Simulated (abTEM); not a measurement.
# Sr₃SbN seen along [001] in a scanning transmission electron microscope

Sr₃SbN, cubic, space group Pm3̄m (No. 221), with a = 5.216 Å. Multislice simulation (abTEM) with 200 keV electrons focused to a probe of 18 mrad half-angle, through 42 Å of crystal along [001], averaged over 2 snapshots of vibrating atoms. The potential is that of free atoms plus the change by bonding from a density by PBE in GPAW (a 550 eV cutoff and 5 × 5 × 5 k-points). The annular bright-field detector collects from 9 to 18 mrad.

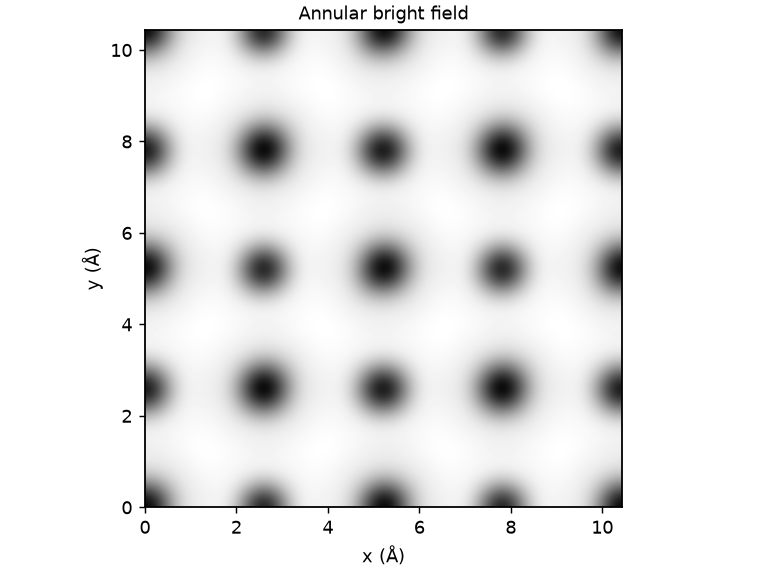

In the annular bright field atoms are dark: the Sr/N column lies about 52 % under the open gap, Sb about 51 % and Sr about 46 %. In the length of one repeat the Sr/N column holds two atoms and the Sb column one.

The structure is taken as given: this run doesn't tell whether it is the form that the compound takes at room conditions.

Cost of the run (abTEM, STEM image, Sr3SbN): 17 s of wall time on 1 thread of AMD EPYC 9R14 (Zen 4), shared host.
